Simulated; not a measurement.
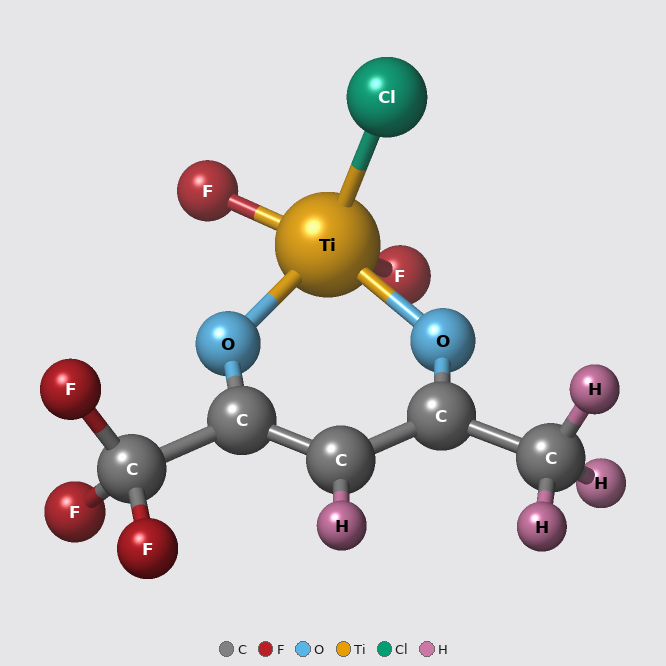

The picture shows the input geometry.

Input file:

```yaml
crystal:
  periodic: [false, false, false]
  atoms:
    - {symbol: C, position_ang: [-1.264966, -1.325997, 2.073843]}
    - {symbol: C, position_ang: [-0.458366, -0.714298, 0.981728]}
    - {symbol: C, position_ang: [-1.027066, 0.236316, 0.104212]}
    - {symbol: C, position_ang: [-0.262636, 0.775130, -0.892768]}
    - {symbol: C, position_ang: [-0.865831, 1.783916, -1.873650]}
    - {symbol: F, position_ang: [-0.200923, 2.933496, -1.813241]}
    - {symbol: F, position_ang: [-0.785766, 1.315463, -3.115575]}
    - {symbol: F, position_ang: [-2.148045, 2.031292, -1.605179]}
    - {symbol: O, position_ang: [0.965493, 0.529742, -1.133144]}
    - {symbol: Ti, position_ang: [2.336848, -0.557261, -0.274330]}
    - {symbol: F, position_ang: [2.585672, -2.273482, -0.486285]}
    - {symbol: F, position_ang: [3.407352, -0.014590, -1.552604]}
    - {symbol: Cl, position_ang: [3.333203, 0.316373, 1.475391]}
    - {symbol: O, position_ang: [0.736605, -1.078512, 0.875607]}
    - {symbol: H, position_ang: [-1.207268, -2.413622, 1.993913]}
    - {symbol: H, position_ang: [-2.304315, -1.004737, 2.052249]}
    - {symbol: H, position_ang: [-0.817009, -1.052853, 3.032999]}
    - {symbol: H, position_ang: [-2.060681, 0.524923, 0.208733]}
basis:
  gaussian: {orbitals: def2-SVP}
hamiltonian: {xc: {name: BLYP}, dispersion: d3bjatm}
md: {timestep: 2 fs, n_steps: 20, ensemble: nvt_langevin, temperature: 300, initial_velocities: maxwell_boltzmann, friction: 0.01, seed: 822}
```

Command:

```sh
dft run in.yaml --threads 11 --pin off --events-out ev --progress --plain --max-ram 120832MiB --backend cuda --devices 0, --max-vram 75GiB
```

Result (its end):

```
mean field -58546.81562087 eV, -2151.5557896099 hartree, gradient 1.2e-5 eV, S^2 0.000000; 0 other end points of the search recorded, 0 dependent functions left out
the calculation of the forces begins
reference -58546.81615266 eV, -2151.5558091529 hartree; 67, 67 occupied and 170, 170 virtual orbitals, 2623 factors
md step    19: t =    38.00 fs  T =   164.2 K  F+E_penalty+E_count = -58547.95062483 eV  E_kin = 0.381953 eV  (39 SCF iters, 5 dispersion substeps)
these checks for a lower state are left out or cut short: starts, cluster_reference, orbital_swaps, neighbouring_geometries, increment
2623 factors; their error is unknown
mean field -58546.93564723 eV, -2151.5602004975 hartree, gradient 1.6e-5 eV, S^2 0.000000; 0 other end points of the search recorded, 0 dependent functions left out
the calculation of the forces begins
reference -58546.93617874 eV, -2151.5602200299 hartree; 67, 67 occupied and 170, 170 virtual orbitals, 2623 factors
2623 factors; their error is unknown
mean field -58546.93564723 eV, -2151.5602004975 hartree, gradient 2.3e-5 eV, S^2 0.000000; 1 other end points of the search recorded, 0 dependent functions left out
the calculation of the forces begins
reference -58546.93617874 eV, -2151.5602200299 hartree; 67, 67 occupied and 170, 170 virtual orbitals, 2623 factors
md step    20: t =    40.00 fs  T =   205.1 K  F+E_penalty+E_count = -58548.07112557 eV  E_kin = 0.477314 eV  (26 SCF iters, 5 dispersion substeps)
Total energy: -58548.07165707 eV, -2151.6019480890 hartree
Atom 0 at    -1.293772    -1.446353     2.144242 Å, force    -0.005370    -0.200897     0.950546 eV/Å
Atom 1 at    -0.564960    -0.813754     0.965041 Å, force    -0.128873     1.051425     0.830298 eV/Å
Atom 2 at    -1.140691     0.203096     0.134198 Å, force     0.782428    -0.162724    -0.843020 eV/Å
Atom 3 at    -0.353639     0.755145    -0.890947 Å, force     1.197726     0.346242     0.792661 eV/Å
Atom 4 at    -0.836361     1.814097    -1.852800 Å, force    -1.199387    -0.700503    -1.289322 eV/Å
Atom 5 at    -0.090640     2.901707    -1.808461 Å, force     0.286465     0.966726     0.298609 eV/Å
Atom 6 at    -0.691592     1.278762    -3.115614 Å, force    -0.386348     0.219201     0.215310 eV/Å
Atom 7 at    -2.154596     2.146701    -1.681891 Å, force     0.383621    -0.012767     0.035073 eV/Å
Atom 8 at     0.929239     0.608117    -1.141369 Å, force    -0.215034    -1.143660     0.852050 eV/Å
Atom 9 at     2.360420    -0.540982    -0.270648 Å, force    -0.252739     1.270421    -0.590427 eV/Å
Atom 10 at     2.551710    -2.228564    -0.623952 Å, force     0.042994    -0.672439     0.212920 eV/Å
Atom 11 at     3.452171    -0.048113    -1.604163 Å, force    -0.560119     0.020151     0.714046 eV/Å
Atom 12 at     3.348601     0.422836     1.525301 Å, force    -0.238749    -0.379592    -0.420938 eV/Å
Atom 13 at     0.668522    -1.102977     0.862421 Å, force     0.430583    -0.382327    -0.314523 eV/Å
Atom 14 at    -0.995124    -2.536846     2.112303 Å, force    -0.328349     0.618747     0.360943 eV/Å
Atom 15 at    -2.419341    -1.336425     2.217621 Å, force     0.812471    -0.026031    -0.524161 eV/Å
Atom 16 at    -0.892035    -0.980982     3.131896 Å, force    -0.219171    -0.645622    -1.261392 eV/Å
Atom 17 at    -2.145358     0.591881     0.271323 Å, force    -0.402150    -0.166351    -0.018671 eV/Å
Dipole moment:    -0.952929    -0.197885     0.628966 e Å
```

The run converged.

The run behind this (18 atoms in its input) needed 13 s of wall time on one NVIDIA H100 GPU, with 11 threads of AMD EPYC 7R13. The host was shared with other jobs. The program was a development build.
